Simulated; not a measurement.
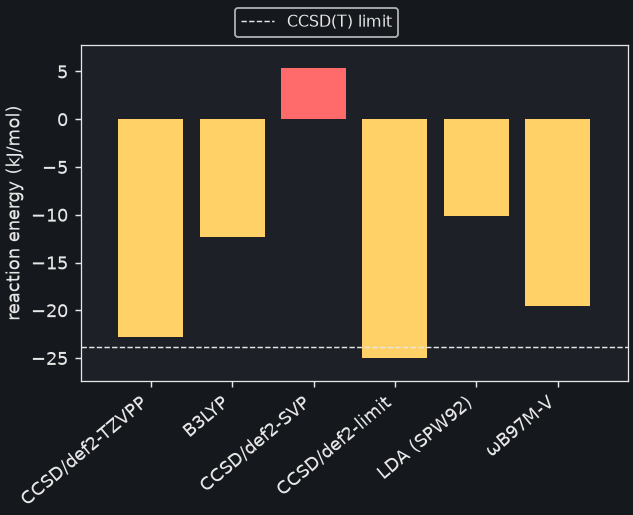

Electronic reaction energy of CH₃LiO ([Li][O]C) + H₂S (S) → LiHS ([Li][SH]) + CH₄O (CO) (SMILES in brackets) at several levels (functionals in def2-TZVPP unless a basis is named), isolated molecules at PBE0-D4 triple-zeta geometries, minima by their frequencies, no zero-point or thermal terms. The line is frozen-core CCSD(T) at the basis limit (MP2 extrapolated from triple and quadruple zeta, plus CCSD(T) less MP2 in a smaller set). No dispersion term is added to B3LYP. The distance of CCSD/def2-TZVPP and CCSD/def2-SVP to the limit includes basis error.

Question: What do zero-point energy and temperature add?

Answer: Zero-point change 9.1 kJ/mol; at 298.15 K and 1 bar the CCSD(T) limit plus thermal terms gives an enthalpy of reaction of −15.8 and a free energy of −21.6 kJ/mol (harmonic PBE0-D4 modes, ideal gas).

Question: Give the values.

Answer:
```tsv
level	kJ/mol	less CCSD(T) limit
CCSD/def2-TZVPP	−22.7	1.1
B3LYP	−12.3	11.5
CCSD/def2-SVP	5.3	29.2
CCSD/def2-limit	−25.0	−1.1
LDA (SPW92)	−10.1	13.8
ωB97M-V	−19.6	4.3
CCSD(T) limit	−23.9	0.0
```

Known limits of this run: outer-core shells are correlated without core-valence functions, which makes the correlated values less sure.
